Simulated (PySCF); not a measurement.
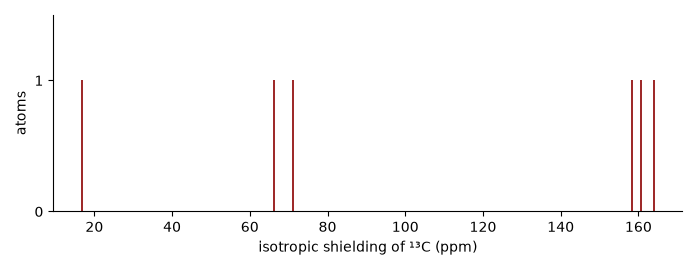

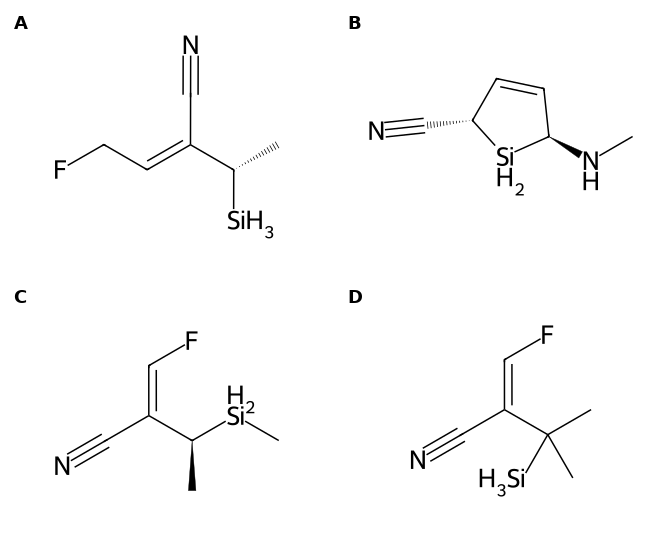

The sticks are computed shieldings of one of the molecules, for one fixed geometry (GFN2-xTB) with near-equal lines merged to their mean. Low shielding means a high chemical shift. Method: GIAO PBE0/pcSseg-1 NMR shielding, non-relativistic, gas phase (PySCF 2.14.0).

### Match the spectrum to a structure.

D, `CC(C)([SiH3])/C(C#N)=C\F`. Its 6 C atoms give lines at 16.8, 66.1, 71.1, 158.3, 160.6, 163.9 ppm.

The geometry is semi-empirical. Around Si such bond lengths and angles can be off by a tenth of an ångström or more and by several degrees, and values that hang on the shape move with them.

Cost: 4 timed runs behind this (PBE0/pcSseg-1 NMR shielding; inputs of 19 atoms) took 19 to 54 s of wall time each, on one thread of AMD EPYC 9R45 or Intel Xeon Platinum 8375C. The hosts were shared with other jobs.
